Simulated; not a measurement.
# Li2O (111) on Ti(0001): work function and capacitance, part 2 of 5

Wanted: Δφ, ε and EOT of Li2O (111) on Ti(0001).

Plane-wave DFT, PBEsol, built-in PAW.

So far: Set-up; The bare metal.

**2. The bare metal (continued)**

Running mean over 2.422 and then 2.667 Å of the planar mean; the ramp of the sawtooth is left out. Table of electron's electrostatic potential energy less the Fermi level by z:

| z (Å) | electron's electrostatic potential energy less the Fermi level (eV) |
| --- | --- |
| 4 | 4.61 |
| 6 | 4.02 |
| 8 | -2.68 |
| 10 | -6.99 |
| 12 | -7.05 |
| 14 | -7.58 |
| 16 | -6.64 |
| 18 | 1.32 |
| 20 | 4.55 |
| 22 | 4.62 |

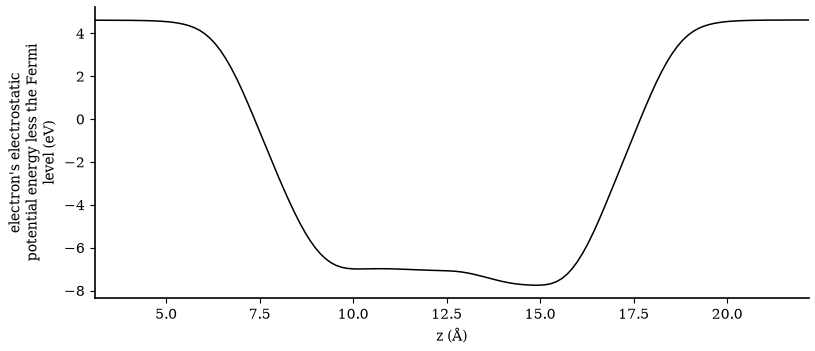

Electron's electrostatic potential energy less the Fermi level, plotted against z.

The relaxation took 4 steps and lowered the energy by 0.27 eV; the largest force on the free atoms ends at 0.0075 eV/Å.

The work function of the upper face is 4.63 eV.

**3. Film on the metal, relaxed, 25 atoms, units 1**

System of this step: 1 unit of Li2O (111) on Ti(0001). The cell holds 25 atoms: 16 Ti, 6 Li and 3 O. Its edges and angles: a = 5.658 Å, b = 5.658 Å, c = 29.019 Å, α = 90.0°, β = 90.0°, γ = 120.0°. Regions: metal, 16 atoms (16 Ti); film, 9 atoms (6 Li and 3 O). Vacuum lies along c.

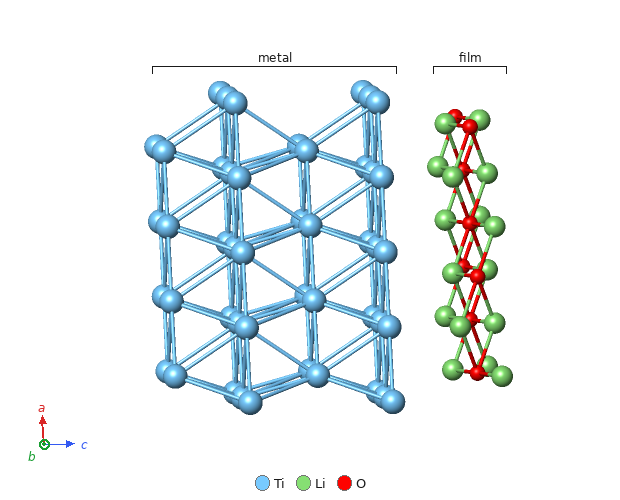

The cell of this step (titanium blue, lithium green, oxygen red). 2×1×1 cells are drawn. Some periodic images of atoms are drawn too.

The structure is relaxed first, because levels and dipoles at a surface follow the positions of the outer atoms.

input.yaml reads:

```yaml
crystal:
  lattice:
    - [5.6583213099, 0.0, 0.0]
    - [-2.8291606562, 4.9002499864, 0.0]
    - [0.0, 0.0, 29.0188775256]
  atoms:
    - { symbol: Ti, position: [0.16666667, 0.33333333, 0.3101429403] }
    - { symbol: Ti, position: [0.16666667, 0.83333333, 0.3101429403] }
    - { symbol: Ti, position: [0.66666667, 0.33333333, 0.3101429403] }
    - { symbol: Ti, position: [0.66666667, 0.83333333, 0.3101429403] }
    - { symbol: Ti, position: [0.0, 0.0, 0.3936058332] }
    - { symbol: Ti, position: [0.0, 0.5, 0.3936058332] }
    - { symbol: Ti, position: [0.5, 0.0, 0.3936058332] }
    - { symbol: Ti, position: [0.5, 0.5, 0.3936058332] }
    - { symbol: Ti, position: [0.16666667, 0.33333333, 0.4770687262] }
    - { symbol: Ti, position: [0.16666667, 0.83333333, 0.4770687262] }
    - { symbol: Ti, position: [0.66666667, 0.33333333, 0.4770687262] }
    - { symbol: Ti, position: [0.66666667, 0.83333333, 0.4770687262] }
    - { symbol: Ti, position: [0.0, 0.0, 0.5605316191] }
    - { symbol: Ti, position: [0.0, 0.5, 0.5605316191] }
    - { symbol: Ti, position: [0.5, 0.0, 0.5605316191] }
    - { symbol: Ti, position: [0.5, 0.5, 0.5605316191] }
    - { symbol: Li, position: [0.1666666667, 0.3333333333, 0.6438980414] }
    - { symbol: Li, position: [0.4999999967, 3.3e-09, 0.6438980414] }
    - { symbol: Li, position: [0.8333333367, 0.6666666633, 0.6438980414] }
    - { symbol: O, position: [0.1666666667, 0.6666666733, 0.6668775506] }
    - { symbol: O, position: [0.4999999967, 0.3333333433, 0.6668775506] }
    - { symbol: O, position: [0.8333333367, 3.3e-09, 0.6668775506] }
    - { symbol: Li, position: [0.1666666667, 3.3e-09, 0.6898570597] }
    - { symbol: Li, position: [0.4999999967, 0.6666666733, 0.6898570597] }
    - { symbol: Li, position: [0.8333333367, 0.3333333333, 0.6898570597] }
kpoints:
  mp_grid: { grid: [6, 6, 1] }
hamiltonian:
  xc: pbesol
scf:
  occupations: { method: fermi_dirac, width: 0.1 }
  convergence: { dr2_threshold: 1.0e-09 }
efield:
  axis: 3
  dipole_correction: true
  ramp_position: 0.97
  ramp_width: 0.06
relax:
  f_tol: 0.01
  max_steps: 90
  constraints: [{ sites: [0, 1, 2, 3, 4, 5, 6, 7] }]
output:
  write_potential: true
  write_density: true
  volumetric_format: npy
```

Command:

```console
$ dft run input.yaml --threads 4 --pin off --max-ram 12288MiB --backend cpu --events-out ev --progress --plain --runs-dir out
```

Numbers of over 12 decimals in the logs are rounded to 6 here.

Output:

```text
[...]
Crystal: 25 atoms, lattice volume = 804.612 Å³
Basis set: ecut = 420 eV, 15793 PW (Γ), exchange–correlation on 80×80×400 points (8 copies of the dense FFT grid, shifted against one another)
Bands: 139, of which v1, the nominal top of the filled ones, is band 114 counted from 1 (113 counted from 0)
Symmetry: 3 space group operations
[...]
k-points: 8 of 36 (time reversal used)
[...]
SCF iter   1: F=—  HF=-42482.442339 eV  |F-HF|=—  |Δ(HF+E_count)|=         —  Δρ=1.41e-2  dr2=2.22e1  ethr=1.77e-3  p=0.183 e·Å  D=4.12e-2 V/Å  ΔV_dip=-1.20 eV  dr2_dipole=5.98e0  V_vac-E_F(+/−)=3.15/4.35 eV  ⟨swp⟩=9.2  Hψ=5143  notcnv=0
[...]
SCF iter  12: F=-42482.061221 eV  HF=-42482.061221 eV  |F-HF|=5.02e-10  |Δ(HF+E_count)|=   1.57e-8  Δρ=1.41e-7  dr2=3.00e-10  ethr=1.00e-12  p=0.376 e·Å  D=8.45e-2 V/Å  ΔV_dip=-2.45 eV  dr2_dipole=3.39e-14  V_vac-E_F(+/−)=2.15/4.60 eV  ⟨swp⟩=9.8  Hψ=6833  notcnv=0
SCF 1 converged in 12 iterations: F = -42482.061221 eV  dr2 = 3.00e-10
  Residual-converged pass: ⟨swp⟩=1.2  Hψ=1146  notcnv=0  max |occ|·‖R‖ = 6.9e-9 eV (tolerance 1.0e-8 eV)  dr2=3.00e-10  dr2_onsite=7.12e-12  max |Δocc| = 5.7e-11
[...]
relax step   1: F+E_penalty+E_count = -42482.06122111 eV  Δ(F+E_penalty+E_count) = +0.000e0 eV  max|allowed force component| = 1.989e0 eV/Å  Δτ_max = 0.0000 Å  (12 SCF iters, accepted)
[...]
SCF iter  12: F=-42482.490567 eV  HF=-42482.490567 eV  |F-HF|=1.85e-9  |Δ(HF+E_count)|=   2.52e-9  Δρ=2.32e-7  dr2=9.84e-10  ethr=1.00e-12  p=0.330 e·Å  D=7.42e-2 V/Å  ΔV_dip=-2.15 eV  dr2_dipole=2.55e-14  V_vac-E_F(+/−)=2.45/4.61 eV  ⟨swp⟩=7.4  Hψ=7319  notcnv=0
SCF 2 converged in 12 iterations: F = -42482.490567 eV  dr2 = 9.84e-10
relax step   2: F+E_penalty+E_count = -42482.49056677 eV  Δ(F+E_penalty+E_count) = -4.293e-1 eV  max|allowed force component| = 9.311e-1 eV/Å  Δτ_max = 0.1949 Å  (12 SCF iters, accepted)
[...]
SCF iter  12: F=-42482.647244 eV  HF=-42482.647244 eV  |F-HF|=7.28e-11  |Δ(HF+E_count)|=  3.35e-10  Δρ=1.57e-7  dr2=5.98e-10  ethr=1.00e-12  p=0.289 e·Å  D=6.51e-2 V/Å  ΔV_dip=-1.89 eV  dr2_dipole=5.26e-11  V_vac-E_F(+/−)=2.73/4.62 eV  ⟨swp⟩=9.6  Hψ=6631  notcnv=0
SCF 3 converged in 12 iterations: F = -42482.647244 eV  dr2 = 5.98e-10
relax step   3: F+E_penalty+E_count = -42482.64724401 eV  Δ(F+E_penalty+E_count) = -1.567e-1 eV  max|allowed force component| = 1.237e-1 eV/Å  Δτ_max = 0.1949 Å  (12 SCF iters, accepted)
[...]
relax step   4: F+E_penalty+E_count = -42482.65570602 eV  Δ(F+E_penalty+E_count) = -8.462e-3 eV  max|allowed force component| = 5.042e-2 eV/Å  Δτ_max = 0.0748 Å  (12 SCF iters, accepted)
[...]
relax step   5: F+E_penalty+E_count = -42482.66105531 eV  Δ(F+E_penalty+E_count) = -5.349e-3 eV  max|allowed force component| = 4.479e-2 eV/Å  Δτ_max = 0.0311 Å  (11 SCF iters, accepted)
[...]
relax step   6: F+E_penalty+E_count = -42482.66465257 eV  Δ(F+E_penalty+E_count) = -3.597e-3 eV  max|allowed force component| = 3.609e-2 eV/Å  Δτ_max = 0.0449 Å  (11 SCF iters, accepted)
[...]
relax step   7: F+E_penalty+E_count = -42482.66665624 eV  Δ(F+E_penalty+E_count) = -2.004e-3 eV  max|allowed force component| = 1.831e-2 eV/Å  Δτ_max = 0.0449 Å  (10 SCF iters, accepted)
[...]
relax step   8: F+E_penalty+E_count = -42482.66703674 eV  Δ(F+E_penalty+E_count) = -3.805e-4 eV  max|allowed force component| = 1.131e-2 eV/Å  Δτ_max = 0.0210 Å  (10 SCF iters, accepted)
[...]
relax step   9: F+E_penalty+E_count = -42482.66708299 eV  Δ(F+E_penalty+E_count) = -4.625e-5 eV  max|allowed force component| = 1.233e-2 eV/Å  Δτ_max = 0.0043 Å  (9 SCF iters, accepted)
SCF iter   1: F=—  HF=-42482.667321 eV  |F-HF|=—  |Δ(HF+E_count)|=         —  Δρ=1.57e-4  dr2=1.02e-3  ethr=4.00e-6  p=0.300 e·Å  D=6.74e-2 V/Å  ΔV_dip=-1.95 eV  dr2_dipole=1.15e-4  V_vac-E_F(+/−)=2.66/4.62 eV  ⟨swp⟩=2.0  Hψ=1622  notcnv=0
[...]
SCF iter   8: F=-42482.667119 eV  HF=-42482.667119 eV  |F-HF|=1.33e-9  |Δ(HF+E_count)|=   8.01e-9  Δρ=1.68e-7  dr2=3.72e-10  ethr=1.00e-12  p=0.300 e·Å  D=6.74e-2 V/Å  ΔV_dip=-1.96 eV  dr2_dipole=6.25e-12  V_vac-E_F(+/−)=2.66/4.62 eV  ⟨swp⟩=9.2  Hψ=6262  notcnv=0
SCF 10 converged in 8 iterations: F = -42482.667119 eV  dr2 = 3.72e-10
relax step  10: F+E_penalty+E_count = -42482.66711933 eV  Δ(F+E_penalty+E_count) = -3.635e-5 eV  max|allowed force component| = 5.200e-3 eV/Å  Δτ_max = 0.0026 Å  (8 SCF iters, accepted)
NSCF: frozen V_eff on 8 k-points
the search or the solves at the SCF's close seem to have found levels that the self-consistency loop had missed (the run counts 1). By its estimate they hold 3.07e-10 electrons. The energies and the density leave them out; if the run goes on with those levels, later outputs use occupations computed again with them
WARN: The output density's exchange-correlation potential varies sharply where the density is thin. Do not read a vacuum level from v_tot or v_xc, or from such a field of the output density. On a cell that repeats whose density bears no net charge and no dipole along the vacuum's axis use v_es (v_loc + v_h of the components); under efield.dipole_correction with no amplitude use v_es + v_field, which holds any externa [...]
SCF converged after 8 iterations
Free energy (F): -42482.667119 eV
[...]
Internal energy: -42481.638230 eV  (E = F + TS)
E sigma→0 (E₀):  -42482.152675 eV
Entropy (-TS):   -1.028890 eV (-41.156 meV/atom)
Fermi energy:    2.994892 eV
Dipole field:    D = 0.067406 V/Å  (p = 0.299724 e·Å, saw-weighted, corrected)
Work function:   Φ+ = 2.6620 eV   Φ− = 4.6180 eV
[...]
--- Forces (eV/Å), atoms counted from 1 ---
  atom   1  Ti     0.00000000     0.00000000     0.59845164
  atom   2  Ti     0.01740213     0.00392798     0.52457922
  atom   3  Ti    -0.00529934    -0.01703468     0.52457922
  atom   4  Ti    -0.01210280     0.01310670     0.52457922
  atom   5  Ti    -0.04130568     0.11020570    -0.44198264
  atom   6  Ti     0.11609377    -0.01933109    -0.44198264
  atom   7  Ti    -0.00000000    -0.00000000    -0.84520325
  atom   8  Ti    -0.07478810    -0.09087461    -0.44198264
  atom   9  Ti     0.00000000     0.00000000     0.00212020
  atom  10  Ti    -0.00067886     0.00021187    -0.00278868
  atom  11  Ti     0.00052292     0.00048198    -0.00278868
  atom  12  Ti     0.00015594    -0.00069385    -0.00278868
  atom  13  Ti    -0.00012906     0.00098577     0.00014098
  atom  14  Ti     0.00091823    -0.00038112     0.00014098
  atom  15  Ti    -0.00000000    -0.00000000     0.00519987
  atom  16  Ti    -0.00078917    -0.00060465     0.00014098
  atom  17  Li    -0.00000000    -0.00000000     0.00509734
  atom  18  Li    -0.00000000     0.00000000    -0.00133518
  atom  19  Li    -0.00000000    -0.00000000    -0.00494453
  atom  20  O     -0.00169371     0.00019990    -0.00004696
  atom  21  O      0.00101997     0.00136685    -0.00004696
  atom  22  O      0.00067374    -0.00156675    -0.00004696
  atom  23  Li    -0.00039223     0.00010731     0.00029385
  atom  24  Li     0.00010318    -0.00039333     0.00029385
  atom  25  Li     0.00028904     0.00028602     0.00029385
  max |Σ_I F_I| component: 2.66e-5 eV/Å
--- Band table (eV; the first three rows and the last of 8) ---
  k-point 0: bands = [... 110 lower, 3.0395, 3.0395, 3.1149, 3.3460, 3.4701, 3.6392, 3.6392, 3.7495, ... 21 higher]
  k-point 1: bands = [... 110 lower, 3.0290, 3.0442, 3.1426, 3.1803, 3.3765, 3.4764, 3.4823, 3.5777, ... 21 higher]
  k-point 2: bands = [... 110 lower, 2.8849, 2.9382, 3.0240, 3.0402, 3.0705, 3.1336, 3.1628, 3.2655, ... 21 higher]
  k-point 7: bands = [... 110 lower, 2.5767, 2.6045, 2.6087, 2.6507, 2.6864, 2.7673, 2.9548, 2.9795, ... 21 higher]
--- Relaxed structure (10 steps of the walk, 10 accepted, 0 SCFs on fresh bases) ---
  F+E_penalty+E_count = -42482.66711933 eV   max|allowed force component| = 5.200e-3 eV/Å
  atoms:
    - { symbol: Ti, position: [0.166667, 0.333333, 0.3101429403] }
    - { symbol: Ti, position: [0.166667, 0.833333, 0.3101429403] }
    - { symbol: Ti, position: [0.666667, 0.333333, 0.3101429403] }
    - { symbol: Ti, position: [0.666667, 0.833333, 0.3101429403] }
    - { symbol: Ti, position: [-6.131391690652169e-17, 2.4665574892970188e-17, 0.393606] }
    - { symbol: Ti, position: [-5.551115123125783e-17, 0.5, 0.393606] }
    - { symbol: Ti, position: [0.5, 2.4665574892970185e-17, 0.393606] }
    - { symbol: Ti, position: [0.5, 0.500000, 0.393606] }
    - { symbol: Ti, position: [0.166667, 0.333333, 0.480360] }
    - { symbol: Ti, position: [0.157901, 0.833270, 0.474927] }
    - { symbol: Ti, position: [0.675369, 0.342099, 0.474927] }
    - { symbol: Ti, position: [0.666730, 0.824631, 0.474927] }
    - { symbol: Ti, position: [-0.016040, -0.00477688, 0.557502] }
    - { symbol: Ti, position: [0.011263, 0.516040, 0.557502] }
    - { symbol: Ti, position: [0.5, 2.4665574892970185e-17, 0.544946] }
    - { symbol: Ti, position: [0.504777, 0.488737, 0.557502] }
    - { symbol: Li, position: [0.166667, 0.333333, 0.646562] }
    - { symbol: Li, position: [0.5, 9.170212908335379e-18, 0.642393] }
    - { symbol: Li, position: [0.833333, 0.666667, 0.646590] }
    - { symbol: O, position: [0.163274, 0.663176, 0.667916] }
    - { symbol: O, position: [0.499902, 0.336726, 0.667916] }
    - { symbol: O, position: [0.836824, 9.821865444064095e-5, 0.667916] }
    - { symbol: Li, position: [0.170991, -6.51102771465064e-5, 0.688207] }
    - { symbol: Li, position: [0.500065, 0.671057, 0.688207] }
    - { symbol: Li, position: [0.828943, 0.329009, 0.688207] }
```

Wall time 5.8 min (4 threads of Arm Neoverse V1, shared host); peak memory 2.5 GiB.

This run has no spin polarisation, although Ti can carry a moment.

Relaxation path:

| step | energy less that of the first step (eV) | largest force component (eV/Å) |
| --- | --- | --- |
| 1 | 0.0000 | 1.9889 |
| 2 | -0.4293 | 0.9311 |
| 3 | -0.5860 | 0.1237 |
| 4 | -0.5945 | 0.0504 |
| 5 | -0.5998 | 0.0448 |
| 6 | -0.6034 | 0.0361 |
| 7 | -0.6054 | 0.0183 |
| 8 | -0.6058 | 0.0113 |
| 9 | -0.6059 | 0.0123 |
| 10 | -0.6059 | 0.0052 |

The run keeps the 3 symmetry operations that it works with, so distortions that break them were not tested.

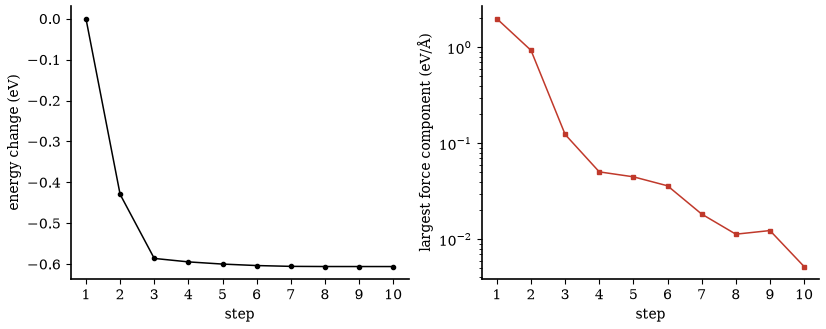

Energy and largest force along the relaxation.

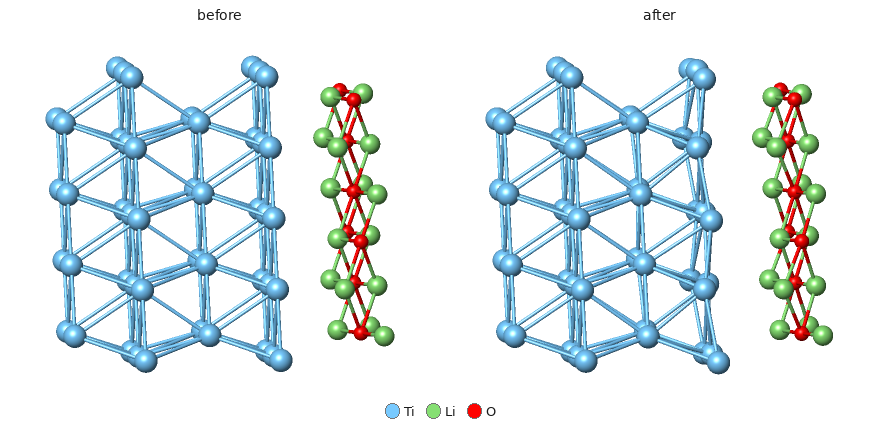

The structure before and after the relaxation, drawn at the same scale.

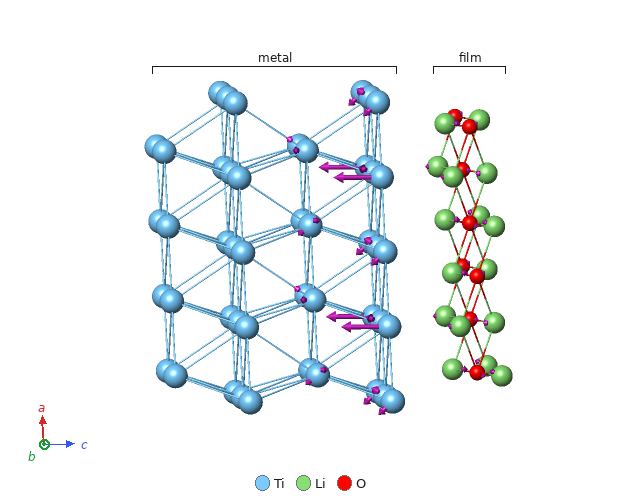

Displacements in the relaxation, exaggerated; the longest in the cell stands for 0.45 Å. 2×1×1 cells are drawn. Some periodic images of atoms are drawn too.

The atoms that moved most (Å):

| atom | dx | dy | dz | length |
| --- | --- | --- | --- | --- |
| Ti15 | 0.000 | 0.000 | -0.452 | 0.452 |
| Ti14 | 0.018 | 0.079 | -0.088 | 0.119 |
| Ti13 | -0.077 | -0.023 | -0.088 | 0.119 |
| Ti16 | 0.059 | -0.055 | -0.088 | 0.119 |
| Ti9 | 0.000 | 0.000 | 0.096 | 0.096 |
| Ti10 | -0.049 | 0.000 | -0.062 | 0.079 |
| Ti11 | 0.024 | 0.043 | -0.062 | 0.079 |
| Ti12 | 0.025 | -0.043 | -0.062 | 0.079 |

Numbers from this step:

```
energy at zero smearing        : -42482.1527 eV
work function, upper face      : 2.662 eV
work function, lower face      : 4.618 eV
dipole along the normal        : 0.2997 e·Å
step between the vacuum levels : -1.956 eV
```

Running mean over 2.422 and then 2.667 Å of the planar mean; the ramp of the sawtooth is left out. Electron's electrostatic potential energy less the Fermi level against z:

| z (Å) | electron's electrostatic potential energy less the Fermi level (eV) |
| --- | --- |
| 4 | 4.61 |
| 6 | 4.02 |
| 8 | -2.68 |
| 10 | -6.98 |
| 12 | -7.05 |
| 14 | -7.42 |
| 16 | -6.65 |
| 18 | -2.55 |
| 20 | -1.52 |
| 22 | 2.10 |
| 24 | 2.66 |

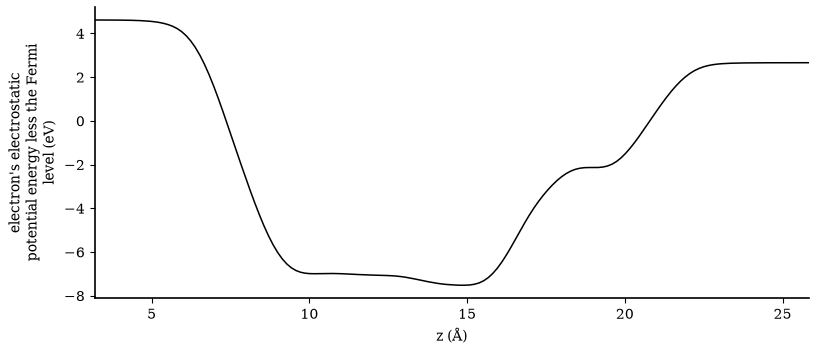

Electron's electrostatic potential energy less the Fermi level against z.

The relaxation took 10 steps and lowered the energy by 0.61 eV; the largest force on the free atoms ends at 0.0052 eV/Å.

The work function is now 2.66 eV, -1.96 eV from the bare metal.

(Part 2 of 5 ends here.)

[Logs are printed without paths, hosts, clocks, repeated set-up lines and the standing remarks that a program may print on its own settings, such as how far it seeks lower states.]

[Hosts, paths, dates, database ids (printed as entryN), source tags and the programs' standing remarks are cut or masked in the printed files.]

[Maps of the electrostatic potential energy from the program leave out the sawtooth potential of an applied field or a dipole correction, so their vacuum need not be flat; planar profiles and work functions include it.]
